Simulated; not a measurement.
# SrHfO3 (model cell, started as cubic perovskite with Hf in the octahedra): following an unstable mode, part 2 of 3

Which phase does SrHfO3 (model cell, started as cubic perovskite with Hf in the octahedra) fall into along its unstable mode, and how much energy does it gain?

DFT PBEsol, scalar-relativistic, plane waves, PAW; PAW set soft_1.

So far, highest frequency on the path or at a solved wavevector (cm⁻¹): step 2 (response at finite wavevector) 866. Also lowest frequency on the path (cm⁻¹): step 2 -176.

The structure was built from a prototype and need not be the compound's stable phase.

### 4. The mode frozen in, largest atomic shift 0.32 Å

The atoms are moved along the unstable eigenvector, the largest shift by 0.32 Å, with the cell fixed.

The input, input.yaml:

```yaml
crystal:
  lattice:
    - [4.1062890954, 4.1062890954, 0.0]
    - [4.1062890954, 0.0, 4.1062890954]
    - [4.1062890954, 0.0, -4.1062890954]
  atoms:
    - { symbol: Sr, position: [0.0, 0.0, 0.0] }
    - { symbol: Sr, position: [0.0, 0.5, 0.5] }
    - { symbol: Hf, position: [0.5, 0.25, 0.75] }
    - { symbol: Hf, position: [0.5, 0.75, 0.25] }
    - { symbol: O, position: [0.444895704, 0.0, 0.0] }
    - { symbol: O, position: [0.555104296, 0.5, 0.5] }
    - { symbol: O, position: [0.0, 0.555104296, 0.0] }
    - { symbol: O, position: [0.0, -0.055104296, 0.5] }
    - { symbol: O, position: [0.444895704, 0.055104296, 0.5] }
    - { symbol: O, position: [0.555104296, 0.444895704, 0.0] }
kpoints:
  mp_grid: { grid: [6, 6, 6] }
hamiltonian:
  xc: pbesol
  pseudopotentials: { kind: paw, paw: { folder: soft_1 }, xc_functional: pbe }
scf:
  occupations: { method: gaussian, width: 0.02 }
output:
  forces: true
  stress: true
  eigenvalues: true
```

Command:

```sh
dft run input.yaml --threads 4 --pin off --max-ram 16384MiB --backend cpu --events-out ev --progress --plain --runs-dir out
```

Numbers of over 12 decimals in the logs are rounded to 6 here.

Log:

```text
[...]
Crystal: 10 atoms, lattice volume = 138.477 Å³
Basis set: ecut = 420 eV, 2733 PW (Γ), exchange–correlation on 80×80×80 points (8 copies of the dense FFT grid, shifted against one another)
Bands: 65, of which v1, the nominal top of the filled ones, is band 54 counted from 1 (53 counted from 0)
Symmetry: 12 space group operations
[...]
k-points: 32 of 216
[...]
k-point 0: bands = [... 50 lower, 9.9194, 9.9264, 9.9264, 10.0351, 14.1205, 14.1276, 14.1276, 15.0638, ... 5 higher]
  k-point 1: bands = [... 50 lower, 9.6461, 9.8181, 9.9165, 9.9165, 14.4162, 14.4591, 14.4591, 15.5616, ... 5 higher]
  k-point 2: bands = [... 50 lower, 9.3782, 9.6845, 9.6845, 9.7207, 15.1363, 15.1363, 15.1866, 16.3179, ... 5 higher]
  k-point 31: bands = [... 50 lower, 9.4102, 9.4102, 9.7161, 9.7161, 15.5571, 15.5571, 16.2196, 16.2196, ... 5 higher]
[key lines of the parts left out:]
SCF converged after 10 iterations
Free energy (F): -41565.904398 eV
Fermi energy:    12.085425 eV
P = ⅓ Tr σ = -2.7514 GPa (-27.514 kbar)
```

It took 6.5 s on 4 threads of Arm Neoverse V1, shared host; peak memory 0.64 GiB.

This step gave:

- pressure: -2.751 GPa
- gap on the k-mesh: 4.070 eV
- energy from the undistorted cell: -34.32 meV/atom

The energy, extrapolated to zero smearing, is -34.32 meV/atom against the undistorted cell.

The run ends at a pressure of -2.75 GPa, with forces up to 0.14 eV/Å.

### 5. Energy along the mode, all amplitudes (two of the runs are shown above)

An imaginary frequency means negative curvature, so the energy should fall and then rise again as anharmonic terms take over.

This step gave:

```yaml
depth_at_the_lowest_point_sampled: 34.32 meV/atom
largest_atomic_shift_at_that_point: 0.32 Å
```

The energy from the parent by largest atomic shift:

```tsv
largest atomic shift (Å)	energy from the parent (meV/atom)
0.000	0
0.040	-0.867
0.080	-3.40
0.140	-9.87
0.220	-21.5
0.320	-34.3
0.450	-29.2
0.600	50.9
```

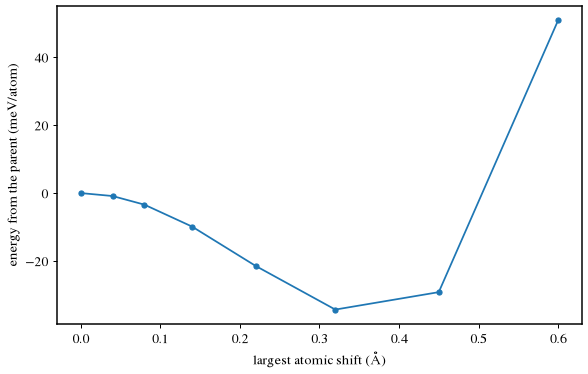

Energy from the parent, plotted against largest atomic shift.

Displacement at unit largest shift by atom:

```tsv
atom	x (Å)	y (Å)	z (Å)	size
Sr1	0.000	0.000	0.000	0.000
Sr2	0.000	0.000	0.000	0.000
Hf3	0.000	0.000	0.000	0.000
Hf4	0.000	0.000	0.000	0.000
O5	-0.707	-0.707	0.000	1.000
O6	0.707	0.707	0.000	1.000
O7	0.707	0.000	0.707	1.000
O8	-0.707	0.000	-0.707	1.000
O9	0.000	-0.707	0.707	1.000
O10	0.000	0.707	-0.707	1.000
```

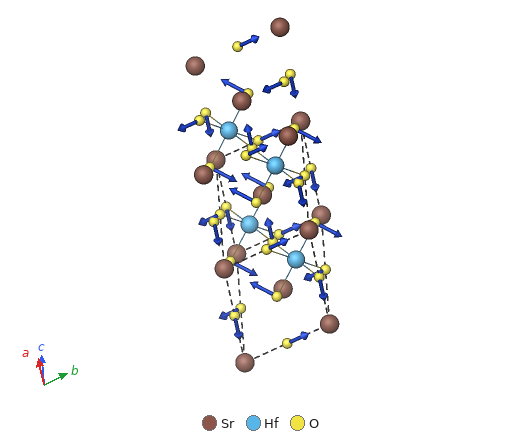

Displacement at unit largest shift as arrows, the longest 1.000 Å. 2×1×1 cells are drawn. Some periodic images of atoms are drawn too.

The lowest of the steps tried is at 0.32 Å, 34.3 meV/atom below the parent; the bottom of the well need not coincide with a step.

### 6. Relaxation from the frozen mode

Starting from the lowest point found, all atoms and the cell are let go, so that strain and other modes of the same symmetry can join in.

input.yaml: that of step 4 with these lines changed.

```diff
@@ -22,3 +22,3 @@
 scf:
-  occupations: { method: gaussian, width: 0.02 }
+  occupations: { method: fixed }
 output:
@@ -27 +27,6 @@
   eigenvalues: true
+relax:
+  adjacent_minimum: "off"
+  f_tol: 0.002
+  max_steps: 120
+  cell: { stress_tol: 0.03 }
```

Log:

```text
[...]
Crystal: 10 atoms, lattice volume = 138.477 Å³
Basis set: ecut = 420 eV, 2733 PW (Γ), exchange–correlation on 80×80×80 points (8 copies of the dense FFT grid, shifted against one another)
Bands: 65, of which v1, the nominal top of the filled ones, is band 54 counted from 1 (53 counted from 0)
Symmetry: 12 space group operations
[...]
k-points: 32 of 216
[...]
SCF iter   1: F=—  HF=-41568.328671 eV  |F-HF|=—  |Δ(HF+E_count)|=         —  Δρ=9.22e-2  dr2=9.43e0  ethr=3.10e-3  ⟨swp⟩=5.3  Hψ=7170  notcnv=0  defer=242
[...]
SCF iter  10: F=-41565.904398 eV  HF=-41565.904398 eV  |F-HF|=3.13e-10  |Δ(HF+E_count)|=   5.42e-9  Δρ=1.31e-6  dr2=1.64e-9  ethr=9.26e-11  ⟨swp⟩=17.3  Hψ=13148  notcnv=0
SCF 1 converged in 10 iterations: F = -41565.904398 eV  dr2 = 1.64e-9
[...]
relax step   1: F+E_penalty+E_count = -41565.90439811 eV  Δ(F+E_penalty+E_count) = +0.000e0 eV  max|allowed force component| = 1.009e-1 eV/Å  Δτ_max = 0.0000 Å  P = -2.751 GPa  Ω = 138.477 Å³  (10 SCF iters, dr2 threshold 1.00e-7 eV, accepted)
Crystal: 10 atoms, lattice volume = 134.479 Å³
Basis set: ecut = 420 eV, 2661 PW (Γ), exchange–correlation on 80×80×80 points (8 copies of the dense FFT grid, shifted against one another)
[...]
iter 1 solved again at ethr=1.39e-5 eV; its pass at ethr=3.10e-3 eV (dr2=1.50e-2 eV) is discarded
[...]
SCF iter   7: F=-41565.958886 eV  HF=-41565.958886 eV  |F-HF|=8.52e-8  |Δ(HF+E_count)|=   2.28e-7  Δρ=1.09e-5  dr2=8.80e-8  ethr=9.26e-10  ⟨swp⟩=13.8  Hψ=14057  notcnv=0
SCF 2 converged in 7 iterations: F = -41565.958886 eV  dr2 = 8.80e-8
relax step   2: F+E_penalty+E_count = -41565.95888630 eV  Δ(F+E_penalty+E_count) = -5.449e-2 eV  max|allowed force component| = 6.561e-2 eV/Å  Δτ_max = 0.0457 Å  P = +1.520 GPa  Ω = 134.479 Å³  energy of the carried Pulay correction = +9.469e-3 eV  (7 SCF iters, dr2 threshold 1.00e-6 eV, accepted)
Crystal: 10 atoms, lattice volume = 134.918 Å³
Basis set: ecut = 420 eV, 2685 PW (Γ), exchange–correlation on 80×80×80 points (8 copies of the dense FFT grid, shifted against one another)
[...]
SCF iter   5: F=-41565.966216 eV  HF=-41565.966217 eV  |F-HF|=6.30e-7  |Δ(HF+E_count)|=   2.33e-6  Δρ=3.10e-5  dr2=8.32e-7  ethr=9.26e-10  ⟨swp⟩=12.6  Hψ=14548  notcnv=0
SCF 3 converged in 5 iterations: F = -41565.966216 eV  dr2 = 8.32e-7
relax step   3: F+E_penalty+E_count = -41565.96621614 eV  Δ(F+E_penalty+E_count) = -7.330e-3 eV  max|allowed force component| = 2.432e-2 eV/Å  Δτ_max = 0.0108 Å  P = +0.968 GPa  Ω = 134.918 Å³  energy of the carried Pulay correction = +8.417e-3 eV  (5 SCF iters, dr2 threshold 1.00e-6 eV, accepted)
[...]
relax step   4: F+E_penalty+E_count = -41565.96863092 eV  Δ(F+E_penalty+E_count) = -2.415e-3 eV  max|allowed force component| = 1.562e-2 eV/Å  Δτ_max = 0.0142 Å  P = -0.437 GPa  Ω = 135.728 Å³  energy of the carried Pulay correction = +6.482e-3 eV  (6 SCF iters, dr2 threshold 1.00e-6 eV, accepted)
[...]
relax step   5: F+E_penalty+E_count = -41565.97013353 eV  Δ(F+E_penalty+E_count) = -1.503e-3 eV  max|allowed force component| = 3.700e-4 eV/Å  Δτ_max = 0.0054 Å  P = -0.006 GPa  Ω = 135.481 Å³  energy of the carried Pulay correction = +7.070e-3 eV  (5 SCF iters, dr2 threshold 7.94e-7 eV, accepted)
[...]
relax step   6: F+E_penalty+E_count = -41565.96371573 eV  Δ(F+E_penalty+E_count) = +6.418e-3 eV  max|allowed force component| = 3.001e-4 eV/Å  Δτ_max = 0.0000 Å  P = -0.093 GPa  Ω = 135.481 Å³  stress off target by 1.22e-1 GPa  SCF on the basis re-selected at this cell (its energy is not comparable with the rows above)  (8 SCF iters)
[...]
relax step   7: F+E_penalty+E_count = -41565.96392734 eV  Δ(F+E_penalty+E_count) = -2.116e-4 eV  max|allowed force component| = 1.404e-5 eV/Å  Δτ_max = 0.0005 Å  P = -0.004 GPa  Ω = 135.404 Å³  energy of the carried Pulay correction = +1.835e-4 eV  (4 SCF iters, dr2 threshold 3.74e-8 eV, accepted)
[...]
SCF iter   1: F=—  HF=-41565.963765 eV  |F-HF|=—  |Δ(HF+E_count)|=         —  Δρ=6.70e-6  dr2=3.73e-8  ethr=1.14e-6  ⟨swp⟩=3.9  Hψ=13010  notcnv=0  defer=283
eigensolver tolerance schedule: the retry pair's looser diagonalisation over-reported the residual by 32991.30 of it (diagonalisation noise at an unbounded share of the residual, at the tolerance the schedule requests for it); recorded, not acted on — ethr = c·dr2/N_el stays at c = 1.0e-1
[...]
SCF iter   2: F=—  HF=-41565.963764 eV  |F-HF|=—  |Δ(HF+E_count)|=   7.17e-7  Δρ=4.25e-6  dr2=2.06e-8  ethr=3.46e-11  ⟨swp⟩=4.1  Hψ=6292  notcnv=0  defer=279
[...]
SCF iter   5: F=-41565.963764 eV  HF=-41565.963764 eV  |F-HF|=2.91e-11  |Δ(HF+E_count)|=  1.75e-10  Δρ=1.54e-7  dr2=1.98e-11  ethr=1.00e-12  ⟨swp⟩=15.8  Hψ=14175  notcnv=0
SCF 8 converged in 5 iterations: F = -41565.963764 eV  dr2 = 1.98e-11
relax step   8: F+E_penalty+E_count = -41565.96376421 eV  Δ(F+E_penalty+E_count) = +1.631e-4 eV  max|allowed force component| = 2.886e-5 eV/Å  Δτ_max = 0.0000 Å  P = -0.006 GPa  Ω = 135.404 Å³  stress off target by 7.97e-3 GPa  SCF on the basis re-selected at this cell (its energy is not comparable with the rows above)  (5 SCF iters)
[...]
SCF converged after 5 iterations
Free energy (F): -41565.963764 eV
[...]
Internal energy: -41565.963764 eV  (E = F + TS)
E sigma→0 (E₀):  -41565.963764 eV
Fermi energy:    10.349027 eV
[...]
--- Forces (eV/Å), atoms counted from 1 ---
  atom   1  Sr     0.00000000     0.00000000     0.00000000
  atom   2  Sr    -0.00000000     0.00000000     0.00000000
  atom   3  Hf     0.00000000     0.00000000     0.00000000
  atom   4  Hf     0.00000000    -0.00000000     0.00000000
  atom   5  O      0.00002886     0.00002886     0.00000000
  atom   6  O     -0.00002886    -0.00002886    -0.00000000
  atom   7  O     -0.00002886    -0.00000000    -0.00002886
  atom   8  O      0.00002886     0.00000000     0.00002886
  atom   9  O     -0.00000000     0.00002886    -0.00002886
  atom  10  O      0.00000000    -0.00002886     0.00002886
  max |Σ_I F_I| component: 1.85e-17 eV/Å
--- Stress (GPa, compression-positive) ---
       -0.005570       0.001199       0.001199
        0.001199      -0.005570      -0.001199
        0.001199      -0.001199      -0.005570
  P = ⅓ Tr σ = -0.0056 GPa (-0.056 kbar)
--- Band table (eV; the first three rows and the last of 32) ---
  k-point 0: bands = [... 50 lower, 10.0585, 10.1749, 10.1749, 10.3490, 14.4175, 14.5330, 14.5330, 15.6233, ... 7 higher]
  k-point 1: bands = [... 50 lower, 9.8763, 10.0052, 10.1343, 10.1343, 14.7182, 14.8523, 14.8523, 16.1342, ... 7 higher]
  k-point 2: bands = [... 50 lower, 9.5931, 9.9029, 9.9222, 9.9222, 15.4884, 15.5102, 15.5102, 16.5456, ... 7 higher]
  k-point 31: bands = [... 50 lower, 9.7236, 9.7236, 9.9963, 9.9963, 15.8398, 15.8398, 16.5088, 16.5088, ... 7 higher]
--- Relaxed structure (6 steps of the walk, 6 accepted, 2 SCFs on fresh bases) ---
  F+E_penalty+E_count = -41565.96376421 eV   max|allowed force component| = 2.886e-5 eV/Å   (the final SCF, on the basis selected at the relaxed cell)
  cell:  # Å, volume = 135.4040 Å³
    - [4.086771, 4.086771, 5.204170427930421e-18]
    - [4.086771, 3.469446951953614e-18, 4.086771]
    - [4.064657, 0.022114, -4.064657]
  atoms:
    - { symbol: Sr, position: [0, 0, 0] }
    - { symbol: Sr, position: [-2.0582900618279498e-19, 0.5, 0.500000] }
    - { symbol: Hf, position: [0.5, 0.25, 0.75] }
    - { symbol: Hf, position: [0.500000, 0.750000, 0.25] }
    - { symbol: O, position: [0.433555, 7.454006415794181e-19, -7.535556498055717e-19] }
    - { symbol: O, position: [0.566445, 0.500000, 0.5] }
    - { symbol: O, position: [-4.336808689942018e-19, 0.566445, 0.0] }
    - { symbol: O, position: [6.505213034913027e-19, -0.066445, 0.5] }
    - { symbol: O, position: [0.433555, 0.066445, 0.500000] }
    - { symbol: O, position: [0.566445, 0.433555, -8.326672684688674e-17] }
```

The job ended after 49 s (4 threads; peak memory 0.66 GiB).

Relaxation path:

```tsv
step	energy less that of the first step (eV)	largest force component (eV/Å)	pressure (GPa)	volume (Å³)
1	0.0000	0.1009	-2.75	138.48
2	-0.0545	0.0656	1.52	134.48
3	-0.0618	0.0243	0.97	134.92
4	-0.0642	0.0156	-0.44	135.73
5	-0.0657	0.0004	-0.01	135.48
6*	-0.0593	0.0003	-0.09	135.48
7	-0.0595	0.0000	0.00	135.40
8*	-0.0594	0.0000	-0.01	135.40
```

Relaxation steps marked * repeat the geometry before them on a plane-wave basis chosen anew for their cell, so energy and pressure can jump there.

The run keeps the 12 symmetry operations that it works with, so distortions that break them were not tested.

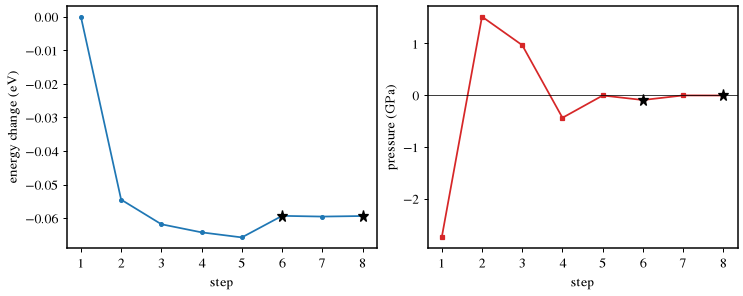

Energy and pressure along the relaxation. Stars mark steps on a basis chosen anew.

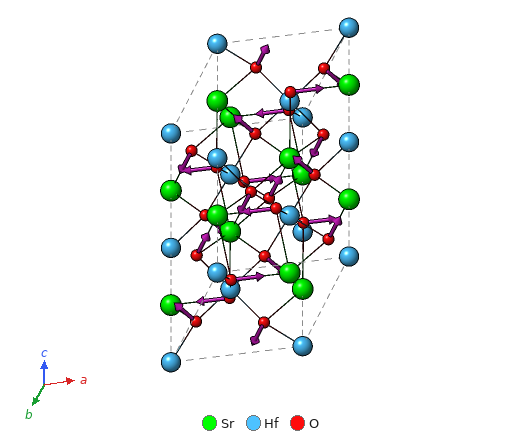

Displacements in the relaxation, exaggerated, measured against the changing cell; the longest in the cell stands for 0.07 Å. Bonds to atoms that aren't drawn are left out. Some periodic images of atoms are drawn too.

```tsv
conventional cell, symmetrised	before	after	change
a (Å)	5.807	5.780	-0.5 %
b (Å)	5.807	5.780	-0.5 %
c (Å)	14.225	14.042	-1.3 %
volume (Å³/atom)	13.85	13.54	-2.2 %
```

The atoms that moved most (Å, as changes of fractional coordinates times the final cell):

```tsv
atom	dx	dy	dz	length
O7	0.046	0.000	0.046	0.066
O10	0.000	0.046	-0.046	0.066
O6	0.046	0.046	0.000	0.066
O8	-0.046	0.000	-0.046	0.066
O5	-0.046	-0.046	0.000	0.066
O9	0.000	-0.046	0.046	0.066
```

Final coordinates:

```cif
data_structure
_symmetry_space_group_name_H-M 'P 1'
_symmetry_Int_Tables_number 1
_cell_length_a 5.7796
_cell_length_b 5.7796
_cell_length_c 5.7483
_cell_angle_alpha 90.000
_cell_angle_beta 59.820
_cell_angle_gamma 60.000
_cell_volume 135.40
loop_
_atom_site_label
_atom_site_type_symbol
_atom_site_fract_x
_atom_site_fract_y
_atom_site_fract_z
_atom_site_occupancy
Sr1 Sr 0.00000 0.00000 0.00000 1
Sr2 Sr 0.00000 0.50000 0.50000 1
Hf3 Hf 0.50000 0.25000 0.75000 1
Hf4 Hf 0.50000 0.75000 0.25000 1
O5 O 0.43356 0.00000 0.00000 1
O6 O 0.56644 0.50000 0.50000 1
O7 O 0.00000 0.56644 0.00000 1
O8 O 0.00000 0.93356 0.50000 1
O9 O 0.43356 0.06644 0.50000 1
O10 O 0.56644 0.43356 0.00000 1
```

Numbers from this step:

```yaml
pressure: -0.005570 GPa
gap_on_the_k_mesh: 4.068 eV
volume_per_atom: 13.54 Å³
```

The distorted start has space group R-3c; the relaxation ends in R-3c.

### 7. The new phase in its own primitive cell

The relaxed structure is symmetrised, reduced to its primitive cell and relaxed tightly, as its phonons need.

input.yaml, the sections that differ from step 6:

```yaml
crystal:
  lattice:
    - [2.8897835518, 1.6684173115, 4.6806949058]
    - [-2.8897835518, 1.6684173115, 4.6806949058]
    - [0.0, -3.336834623, 4.6806949058]
  atoms:
    - { symbol: Sr, position: [0.75, 0.75, 0.75] }
    - { symbol: Sr, position: [0.25, 0.25, 0.25] }
    - { symbol: Hf, position: [0.5, 0.5, 0.5] }
    - { symbol: Hf, position: [0.0, 0.0, 0.0] }
    - { symbol: O, position: [0.18355508, 0.75, 0.31644492] }
    - { symbol: O, position: [0.81644492, 0.25, 0.68355508] }
    - { symbol: O, position: [0.31644492, 0.18355508, 0.75] }
    - { symbol: O, position: [0.68355508, 0.81644492, 0.25] }
    - { symbol: O, position: [0.25, 0.68355508, 0.81644492] }
    - { symbol: O, position: [0.75, 0.31644492, 0.18355508] }
relax:
  adjacent_minimum: "off"
  f_tol: 0.001
  max_steps: 60
  cell: { stress_tol: 0.01 }
# kpoints, hamiltonian, scf, output: as in step 6
```

Log:

```text
[...]
Crystal: 10 atoms, lattice volume = 135.404 Å³
Basis set: ecut = 420 eV, 2685 PW (Γ), exchange–correlation on 80×80×80 points (8 copies of the dense FFT grid, shifted against one another)
Bands: 65, of which v1, the nominal top of the filled ones, is band 54 counted from 1 (53 counted from 0)
Symmetry: 12 space group operations
[...]
k-points: 32 of 216
[...]
- { symbol: Hf, position: [0.500000, 0.500000, 0.500000] }
    - { symbol: Hf, position: [0.0, 0.0, 0.0] }
    - { symbol: O, position: [0.183555, 0.75, 0.316445] }
    - { symbol: O, position: [0.81644492, 0.250000, 0.68355508] }
    - { symbol: O, position: [0.316445, 0.183555, 0.750000] }
    - { symbol: O, position: [0.683555, 0.816445, 0.25] }
    - { symbol: O, position: [0.25, 0.68355508, 0.816445] }
    - { symbol: O, position: [0.75, 0.316445, 0.183555] }
[key lines of the parts left out:]
SCF converged after 7 iterations
Free energy (F): -41565.963764 eV
Fermi energy:    10.349026 eV
P = ⅓ Tr σ = -0.0056 GPa (-0.056 kbar)
```

Run time: 14 s. Hardware: 4 threads; peak memory 0.64 GiB.

Little changed from the start: no atom moved by 0.005 Å and no cell edge by 0.1 %.

Numbers from this step:

| Property | Result |
| --- | --- |
| pressure | -0.005576 GPa |
| direct gap on mesh | 4.068 eV |

The largest force component left is 0.041 meV/Å and the pressure is -0.006 GPa, within the tolerances set. The cell now holds 13.54 Å³/atom.

[end of part 2 of 3]

[Logs are printed without paths, hosts, clocks, repeated set-up lines and the standing remarks that a program may print on its own settings, such as how far it seeks lower states.]

[Hosts, paths, dates, database ids (printed as entryN), source tags and the programs' standing remarks are cut or masked in the printed files.]
